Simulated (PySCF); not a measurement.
Frequency calculation, with input and output: ZnBrCl

- system: ZnBrCl
- method: RKS PBE0-D4/def2-TZVP, density fitting (PySCF 2.14.0)

The geometry comes from this level: PBE0-D4/def2-TZVP.

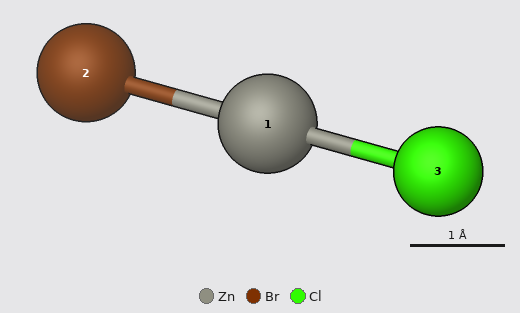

Fig. 1: The structure as given in the input (ball-and-stick view, seen at a tilt; atoms are numbered from 1 in the order of the input). Sticks mark near contacts.

### Input
```python
import json, numpy as np
from pyscf import gto, scf, dft, mp, cc
EV, BOHR = 27.211386245988, 0.529177210903
mol = gto.M(atom="""
Zn -0.715827 -0.687896 -0.404075
Br 0.794671 -1.103476 -1.976966
Cl -2.136546 -0.297689 1.074954
""", basis="def2-tzvp", charge=0, spin=0, max_memory=8670, verbose=0)
def mean_field(mol, dm=None):
    mf = dft.RKS(mol, xc="pbe0").density_fit()
    mf.conv_tol = 1e-9; mf.grids.level = 4
    mf.kernel(dm0=dm)
    if not mf.converged: mf = mf.newton().run(mf.mo_coeff, mf.mo_occ)
    assert mf.converged
    return mf
def d4(mol):
    from pyscf.dispersion.dftd4 import DFTD4Dispersion
    real = gto.M(atom=[(mol.atom_pure_symbol(i), mol.atom_coord(i)) for i in range(3)], unit='B', charge=mol.charge, spin=None, basis='def2-svp', verbose=0)
    r = DFTD4Dispersion(real, xc="pbe0", atm=True).get_dispersion(grad=True); return r["energy"], r["gradient"]
def energy_and_gradient(mol, dm=None):
    mf = mean_field(mol, dm); e, g = d4(mol)
    return mf, (mf.e_tot + e) * EV, (mf.nuc_grad_method().kernel()[:3] + g) * EV / BOHR
out = {}
from pyscf.hessian import thermo
mf = mean_field(mol); n = mol.natm; h = mf.Hessian().kernel(); x0 = mol.atom_coords()
for i in range(n):
    for a in range(3):
        g = []
        for s in (1, -1):
            x = x0.copy(); x[i, a] += s * 0.005; g.append(d4(mol.set_geom_(x, unit='B', inplace=False))[1])
        h[i, :, a, :] += (g[0] - g[1]) / 0.01
for i in range(n): h[i, i] -= h[i].sum(0)  # translational sum rule: the analytic Hessian lacks the grid's response
w = thermo.harmonic_analysis(mol, h, imaginary_freq=False)['freq_wavenumber']; r = w[w > 0] * 1.239842e-4; T = [298.15, 498.15, 698.15, 898.15]
print("Vibrations: " + " ".join(f"{a:.2f}" for a in w) + f" cm⁻¹, zero-point energy {r.sum() / 2:.6f} eV")
A = [r.sum() / 2 + 8.617333e-5 * t * np.log(1 - np.exp(-r / 8.617333e-5 / t)).sum() for t in T]
out.update(energy=(mf.e_tot + d4(mol)[0]) * EV, converged=True, hessian=(h.transpose(0, 2, 1, 3).reshape(3 * n, -1) * EV / BOHR**2).round(5).tolist(), temperatures=T, free_energy=A)
out['s2'] = mf.spin_square()[0]; out['nelec'] = mol.nelec
print(f"Total energy {out['energy']:.6f} eV, <S^2> {out['s2']:.4f}")
json.dump(out, open("out.json", "w"), default=float)
```

Run on 4 threads of Arm Neoverse V1, 23 GiB of memory available, shared host.

Launch command:
```bash
OMP_NUM_THREADS=4 python run.py
```

### Log
```
Vibrations: 93.18 93.19 271.00 471.66 cm⁻¹, zero-point energy 0.057593 eV
Total energy -130973.497671 eV, <S^2> 0.0000
```

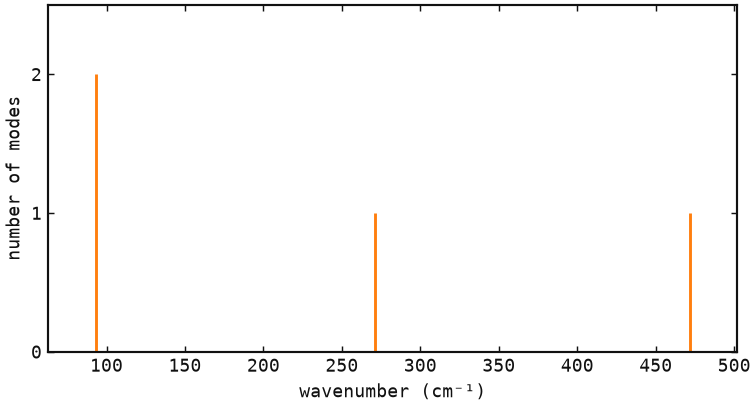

Fig. 2: Harmonic vibrational wavenumbers from the force constants; neighbouring modes closer than 3 cm⁻¹ are counted in one stick. 4 modes from 93 to 472 cm⁻¹, none imaginary.

### Results in brief

```json
{"quantity": "outcome", "value": "converged"}
{"quantity": "total energy", "value": "−130973.4977 eV"}
{"quantity": "wall time", "value": "61 s (CPU time 3.5 min)"}
{"quantity": "peak memory", "value": "1.7 GiB"}
```
